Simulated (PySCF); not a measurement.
**FO (Oxygen monofluoride) at UMP2/STO-6G (max memory mb 1860)**

What is the energy change on altering one bond length of FO (Oxygen monofluoride) at UMP2/STO-6G (max memory mb 1860)? 

The calculation is run with PySCF 2.14.0.

**1. The system as given**

FO: 2 atoms, total charge 0, spin state doublet. SMILES: `[O]F`. Geometry: relaxed at GFN2-xTB.

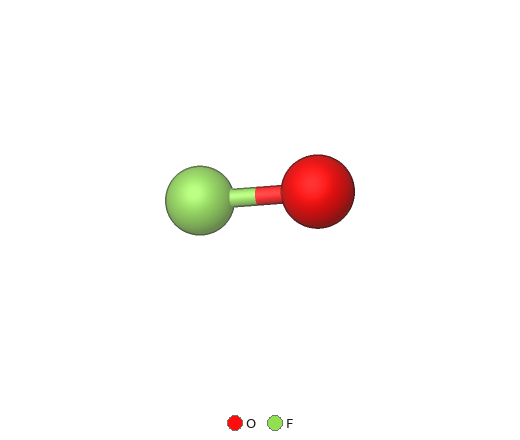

The structure, seen from a chosen angle (oxygen red, fluorine green).

**2. Energy and one-electron properties at UMP2/STO-6G (max memory mb 1860)**

input.py reads:

```python
# Oxygen monofluoride
from pyscf import gto, mp

mol = gto.M(
    atom='''
O      0.000000     0.000000     0.000000
F      0.000000     0.000000     2.453715
''',
    spin=1,
    max_memory=1860,
    unit='bohr',
    basis='sto-6g',
    verbose=4,
)

calc0 = mol.UHF()
calc0.max_cycle = 100
calc0.kernel()

pt = mp.MP2(calc0).run()
etot = pt.e_tot
print(f'total energy: {etot:.8f} hartree')
calc0.analyze()
quad = calc0.quad_moment()
dm_corr = pt.make_rdm1(ao_repr=True)
dip_corr = calc0.dip_moment(mol, dm_corr)
```

Run with:

```
$ OMP_NUM_THREADS=1 python input.py
```

The program printed:

```text
PySCF version 2.14.0

[INPUT] num. atoms = 2
[INPUT] num. electrons = 17
[INPUT] charge = 0
[INPUT] spin (= nelec alpha-beta = 2S) = 1
[INPUT] symmetry False subgroup None
[INPUT] Mole.unit = bohr
[INPUT] Symbol           X                Y                Z      unit          X                Y                Z       unit  Magmom
[INPUT]  1 O      0.000000000000   0.000000000000   0.000000000000 AA    0.000000000000   0.000000000000   0.000000000000 Bohr   0.0
[INPUT]  2 F      0.000000000000   0.000000000000   1.298450060093 AA    0.000000000000   0.000000000000   2.453715000000 Bohr   0.0

nuclear repulsion = 29.3432611366846
number of shells = 6
number of NR pGTOs = 60
number of NR cGTOs = 10
basis = sto-6g
ecp = {}

******** <class 'pyscf.scf.uhf.UHF'> ********
method = UHF
initial guess = minao
damping factor = 0
level_shift factor = 0
DIIS = <class 'pyscf.scf.diis.CDIIS'>
diis_start_cycle = 1
diis_space = 8
diis_damp = 0
SCF conv_tol = 1e-09
SCF conv_tol_grad = None
SCF max_cycles = 100
direct_scf = True
direct_scf_tol = 1e-13
number electrons alpha = 9  beta = 8
Set gradient conv threshold to 3.16228e-05
init E= -173.244980670207
[... the frontier-level lines of each cycle are left out ...]


cycle= 1 E= -173.41174170359  delta_E= -0.167  |g|= 0.113  |ddm|= 1.51
cycle= 2 E= -173.42531313716  delta_E= -0.0136  |g|= 0.0544  |ddm|= 0.156
cycle= 3 E= -173.431123730714  delta_E= -0.00581  |g|= 0.0315  |ddm|= 0.108
cycle= 4 E= -173.433999130842  delta_E= -0.00288  |g|= 0.0115  |ddm|= 0.102
cycle= 5 E= -173.434368368596  delta_E= -0.000369  |g|= 0.00499  |ddm|= 0.0453
cycle= 6 E= -173.434421730114  delta_E= -5.34e-05  |g|= 0.00376  |ddm|= 0.0118
cycle= 7 E= -173.43449404615  delta_E= -7.23e-05  |g|= 0.000973  |ddm|= 0.0339
cycle= 8 E= -173.434495117762  delta_E= -1.07e-06  |g|= 0.000523  |ddm|= 0.00428
cycle= 9 E= -173.434495592295  delta_E= -4.75e-07  |g|= 2.89e-05  |ddm|= 0.00159
cycle= 10 E= -173.434495593453  delta_E= -1.16e-09  |g|= 7.2e-06  |ddm|= 0.000101
cycle= 11 E= -173.434495593523  delta_E= -6.95e-11  |g|= 4.27e-07  |ddm|= 1.78e-05
Extra cycle  E= -173.434495593523  delta_E= -1.14e-13  |g|= 1.56e-07  |ddm|= 6.5e-07
converged SCF energy = -173.434495593523  <S^2> = 0.75838281  2S+1 = 2.0083653

******** <class 'pyscf.mp.ump2.UMP2'> ********
nocc = (np.int64(9), np.int64(8)), nmo = (10, 10)
E(UMP2) = -173.474623620992  E_corr = -0.0401280274688639
E(SCS-UMP2) = -173.478931912982  E_corr = -0.0444363194587104
E_corr(same-spin) = -0.00428920788914574
E_corr(oppo-spin) = -0.0358388195797182
total energy: -173.47462362 hartree
**** SCF Summaries ****
Total Energy =                        -173.434495593522939
Nuclear Repulsion Energy =              29.343261136684578
One-electron Energy =                 -300.941453842657950
Two-electron Energy =                   98.163697112450421
Two-electron Coulomb Energy =          116.720005306689245
DFT Exchange-Correlation Energy =      -18.556308194238824
**** MO energy ****
                             alpha | beta                alpha | beta
MO #1   energy= -26.3802185379573  | -26.3801230435048  occ= 1 | 1
MO #2   energy= -20.6781839254781  | -20.6494036730666  occ= 1 | 1
MO #3   energy= -1.65284923959902  | -1.62205752662354  occ= 1 | 1
MO #4   energy= -1.20634932170792  | -1.0761547132758   occ= 1 | 1
MO #5   energy= -0.691780896988752 | -0.628178163235464 occ= 1 | 1
MO #6   energy= -0.64420793183571  | -0.574952120835823 occ= 1 | 1
MO #7   energy= -0.594606270220016 | -0.558191515894098 occ= 1 | 1
MO #8   energy= -0.4728865316871   | -0.384726808942599 occ= 1 | 1
MO #9   energy= -0.419189968885298 | 0.292588290033087  occ= 1 | 0
MO #10  energy= 0.492225883335175  | 0.530144888217127  occ= 0 | 0

To work with the spin densities directly, `use mulliken_meta_spin()` only printing them here.

 ** Mulliken spin pop alpha/beta on meta-lowdin orthogonal AOs **
 ** Mulliken Spin Density (per AO)  **
spin_pop of  0 O 1s       -0.00000
spin_pop of  0 O 2s        0.00870
spin_pop of  0 O 2px       0.24654
spin_pop of  0 O 2py       0.69154
spin_pop of  0 O 2pz       0.07709
spin_pop of  1 F 1s        0.00000
spin_pop of  1 F 2s        0.00433
spin_pop of  1 F 2px       0.01627
spin_pop of  1 F 2py       0.04565
spin_pop of  1 F 2pz      -0.09011
 ** Mulliken Spin Density (per atom)  **
spin density of  0 O =      1.02386
spin density of  1 F =     -0.02386
 ** Mulliken pop alpha/beta on meta-lowdin orthogonal AOs **
 ** Mulliken pop       alpha | beta **
pop of  0 O 1s        0.99999 | 1.00000
pop of  0 O 2s        0.96351 | 0.95480
pop of  0 O 2px       1.00000 | 0.75346
pop of  0 O 2py       1.00000 | 0.30846
pop of  0 O 2pz       0.53634 | 0.45926
pop of  1 F 1s        1.00000 | 1.00000
pop of  1 F 2s        0.96542 | 0.96109
pop of  1 F 2px       1.00000 | 0.98373
pop of  1 F 2py       1.00000 | 0.95435
pop of  1 F 2pz       0.53474 | 0.62486
In total             9.00000 | 8.00000
 ** Mulliken atomic charges   ( Nelec_alpha | Nelec_beta ) **
charge of  0O =      0.02417  (     4.49985      3.47598 )
charge of  1F =     -0.02417  (     4.50015      4.52402 )
Dipole moment(X, Y, Z, Debye):  0.00000,  0.00000,  0.02535
Traceless quadrupole moment (Debye*A):

Dipole moment(X, Y, Z, Debye):  0.00000,  0.00000,  0.06322
```

Run time: 0.6 s. Hardware: 1 thread of Arm Neoverse V2, shared host; peak memory 0.12 GiB.

Atomic charges (e):

| atom | Mulliken |
| --- | --- |
| O1 | +0.039 |
| F2 | -0.039 |

**3. The distorted shape, same level**

calc.py reads:

```python
from pyscf import gto, mp

molecule = gto.Mole()
molecule.atom = '''
O      0.050380    -0.129301     0.152832
F      0.059351     0.027271     2.654897
'''
molecule.charge = 0
molecule.unit = 'bohr'
molecule.max_memory = 1860
molecule.verbose = 4
molecule.basis = 'sto-6g'
molecule.spin = 1
molecule.build()

myscf = molecule.UHF()
myscf.max_cycle = 100
myscf.kernel()

pt = mp.MP2(myscf).run()
e_tot = pt.e_tot
print('E(%s) = %.9f' % ('MP2', e_tot))
dip = myscf.dip_moment()
pop, q = myscf.mulliken_pop()
quad = myscf.quad_moment()
dm_corr = pt.make_rdm1(ao_repr=True)
dip_corr = myscf.dip_moment(molecule, dm_corr)
```

Run with:

```
$ OMP_NUM_THREADS=1 python calc.py
```

The program printed:

```text
PySCF version 2.14.0

[INPUT] num. atoms = 2
[INPUT] num. electrons = 17
[INPUT] charge = 0
[INPUT] spin (= nelec alpha-beta = 2S) = 1
[INPUT] symmetry False subgroup None
[INPUT] Mole.unit = bohr
[INPUT] Symbol           X                Y                Z      unit          X                Y                Z       unit  Magmom
[INPUT]  1 O      0.026659947886  -0.068423142549   0.080875211499 AA    0.050380000000  -0.129301000000   0.152832000000 Bohr   0.0
[INPUT]  2 F      0.031407196645   0.014431191719   1.404910989740 AA    0.059351000000   0.027271000000   2.654897000000 Bohr   0.0

nuclear repulsion = 28.719869539426
number of shells = 6
number of NR pGTOs = 60
number of NR cGTOs = 10
basis = sto-6g
ecp = {}

******** <class 'pyscf.scf.uhf.UHF'> ********
method = UHF
initial guess = minao
damping factor = 0
level_shift factor = 0
DIIS = <class 'pyscf.scf.diis.CDIIS'>
diis_start_cycle = 1
diis_space = 8
diis_damp = 0
SCF conv_tol = 1e-09
SCF conv_tol_grad = None
SCF max_cycles = 100
direct_scf = True
direct_scf_tol = 1e-13
number electrons alpha = 9  beta = 8
Set gradient conv threshold to 3.16228e-05
init E= -173.168350120054
[... the frontier-level lines of each cycle are left out ...]


cycle= 1 E= -173.412739366714  delta_E= -0.244  |g|= 0.109  |ddm|= 1.49
cycle= 2 E= -173.426350383954  delta_E= -0.0136  |g|= 0.0548  |ddm|= 0.153
cycle= 3 E= -173.432924332288  delta_E= -0.00657  |g|= 0.0314  |ddm|= 0.119
cycle= 4 E= -173.435937656385  delta_E= -0.00301  |g|= 0.00963  |ddm|= 0.114
cycle= 5 E= -173.436184235086  delta_E= -0.000247  |g|= 0.00621  |ddm|= 0.0302
cycle= 6 E= -173.436414798756  delta_E= -0.000231  |g|= 0.00262  |ddm|= 0.0463
cycle= 7 E= -173.43645732148  delta_E= -4.25e-05  |g|= 0.000668  |ddm|= 0.0283
cycle= 8 E= -173.436457815466  delta_E= -4.94e-07  |g|= 0.000302  |ddm|= 0.00241
cycle= 9 E= -173.436457972969  delta_E= -1.58e-07  |g|= 3.3e-05  |ddm|= 0.000932
cycle= 10 E= -173.436457974648  delta_E= -1.68e-09  |g|= 8.53e-06  |ddm|= 0.000153
cycle= 11 E= -173.436457974772  delta_E= -1.24e-10  |g|= 4.19e-07  |ddm|= 3.19e-05
Extra cycle  E= -173.436457974772  delta_E= -2.27e-13  |g|= 1.6e-07  |ddm|= 6.5e-07
converged SCF energy = -173.436457974772  <S^2> = 0.76547111  2S+1 = 2.0154117

******** <class 'pyscf.mp.ump2.UMP2'> ********
nocc = (np.int64(9), np.int64(8)), nmo = (10, 10)
E(UMP2) = -173.477308241498  E_corr = -0.0408502667259409
E(SCS-UMP2) = -173.482152608908  E_corr = -0.0456946341356019
E_corr(same-spin) = -0.00383732992560831
E_corr(oppo-spin) = -0.0370129368003326
E(MP2) = -173.477308241
Dipole moment(X, Y, Z, Debye): -0.00003, -0.00053, -0.00846
 ** Mulliken pop       alpha | beta **
pop of  0 O 1s        0.99981 | 0.99981
pop of  0 O 2s        0.97495 | 0.96551
pop of  0 O 2px       0.99999 | 0.73367
pop of  0 O 2py       0.99822 | 0.31730
pop of  0 O 2pz       0.54573 | 0.42493
pop of  1 F 1s        0.99985 | 0.99983
pop of  1 F 2s        0.98021 | 0.97770
pop of  1 F 2px       0.99999 | 0.98587
pop of  1 F 2py       0.99805 | 0.96248
pop of  1 F 2pz       0.50319 | 0.63289
In total             9.00000 | 8.00000
 ** Mulliken atomic charges   ( Nelec_alpha | Nelec_beta ) **
charge of  0O =      0.04007  (     4.51870      3.44122 )
charge of  1F =     -0.04007  (     4.48130      4.55878 )
Traceless quadrupole moment (Debye*A):

Dipole moment(X, Y, Z, Debye):  0.00010,  0.00179,  0.02862
```

It took 0.56 s on 1 thread of Arm Neoverse V2, shared host; peak memory 0.12 GiB.

Atomic charges (e):

```
atom  Mulliken
  O1    +0.040
  F2    -0.040
```

**4. What came out**

At UMP2/STO-6G (max memory mb 1860):

| quantity | value |
| --- | --- |
| first shape: total energy | -173.47462 Eh |
| first shape: dipole moment (correlated density) | 0.06 D |
| first shape: HOMO energy (Hartree–Fock orbitals) (highest over α and β) | -10.47 eV |
| first shape: LUMO energy (Hartree–Fock orbitals) (lowest over α and β) | 7.96 eV |
| first shape: correlation energy | -40.1 mEh |
| first shape: ⟨S²⟩ | 0.758 |
| distorted shape: total energy | -173.47731 Eh |
| distorted shape: dipole moment (correlated density) | 0.03 D |
| distorted shape: HOMO energy (Hartree–Fock orbitals) (highest over α and β) | -10.60 eV |
| distorted shape: LUMO energy (Hartree–Fock orbitals) (lowest over α and β) | 7.97 eV |
| distorted shape: correlation energy | -40.9 mEh |
| distorted shape: ⟨S²⟩ | 0.765 |
| energy change with the O1–F2 bond stretched from 1.298 to 1.327 Å | -0.073 eV |

What this shows: With the O1–F2 bond stretched from 1.298 to 1.327 Å the energy falls by 0.07 eV (1.7 kcal/mol). The first shape isn't relaxed at this level, so the change isn't measured from a minimum.
